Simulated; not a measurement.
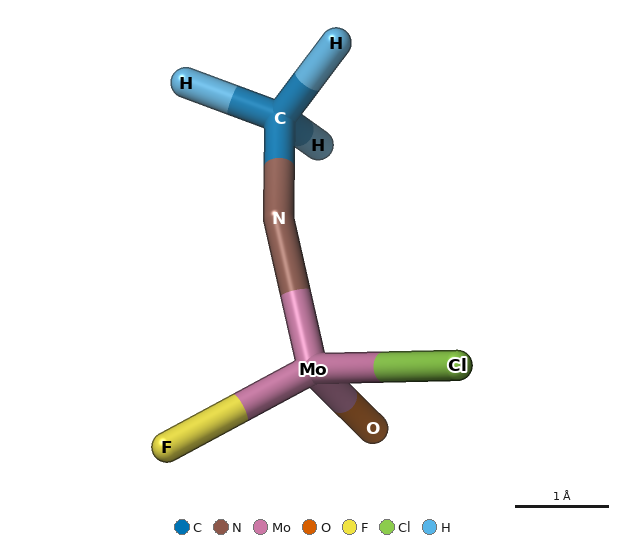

The picture shows the input geometry.

Input file:

```yaml
crystal:
  periodic: [false, false, false]
  atoms:
    - {symbol: C, position_ang: [0.058066, -1.145655, 1.066968]}
    - {symbol: N, position_ang: [0.268952, 0.066185, 0.361527]}
    - {symbol: Mo, position_ang: [0.047722, 1.035639, -1.031197]}
    - {symbol: O, position_ang: [-0.777082, 0.080911, -2.122732]}
    - {symbol: F, position_ang: [1.723198, 1.514346, -1.668539]}
    - {symbol: Cl, position_ang: [-1.246703, 2.790464, -0.414213]}
    - {symbol: H, position_ang: [1.020037, -1.572850, 1.365508]}
    - {symbol: H, position_ang: [-0.485133, -1.871779, 0.451568]}
    - {symbol: H, position_ang: [-0.520455, -0.943562, 1.973910]}
basis:
  gaussian: {orbitals: def2-SVP}
hamiltonian: {xc: {name: BLYP}}
md: {timestep: 1 fs, n_steps: 50, ensemble: nvt_langevin, temperature: 1500, initial_velocities: maxwell_boltzmann, friction: 0.01, seed: 123}
```

Command:

```sh
dft run in.yaml --threads 4 --pin off --events-out ev --progress --plain --max-ram 11315MiB
```

Output (its end):

```
mean field -21710.93573448 eV, -797.8621720414 hartree, gradient 2.6e-5 eV, S^2 0.000000; 1 other end points of the search recorded, 0 dependent functions left out
the calculation of the forces begins
reference -21710.93614670 eV, -797.8621871903 hartree; 32, 32 occupied and 88, 88 virtual orbitals, 1293 factors
md step    50: t =    50.00 fs  T =  1184.2 K  F+E_penalty+E_count = -21710.93573448 eV  E_kin = 1.377593 eV  (37 SCF iters)
Total energy: -21710.93614670 eV, -797.8621871903 hartree
Atom 0 at    -0.191039    -0.677657     1.481204 Å, force     1.510809    -3.251090     3.447521 eV/Å
Atom 1 at     0.181754     0.057433     0.432843 Å, force     0.206718     2.292222    -3.543689 eV/Å
Atom 2 at     0.006967     0.960289    -1.081849 Å, force    -1.279602    -0.968315     0.311610 eV/Å
Atom 3 at    -1.275299     0.174787    -2.011429 Å, force     2.114840     1.072701     1.160352 eV/Å
Atom 4 at     1.807970     1.116626    -1.762815 Å, force    -1.157552    -0.077060     0.105847 eV/Å
Atom 5 at    -1.021945     2.820198    -0.046108 Å, force     0.362788    -0.235664    -0.583657 eV/Å
Atom 6 at    -0.208266    -0.029194     2.446501 Å, force    -0.145104    -0.715070    -0.914833 eV/Å
Atom 7 at     0.834207    -1.442511     1.660820 Å, force    -2.690480     1.316409    -0.007561 eV/Å
Atom 8 at    -1.169695    -1.294689     1.396633 Å, force     1.077582     0.565866     0.024409 eV/Å
Dipole moment:     0.070824    -0.271849     0.513802 e Å
```

The calculation finished and met its thresholds.
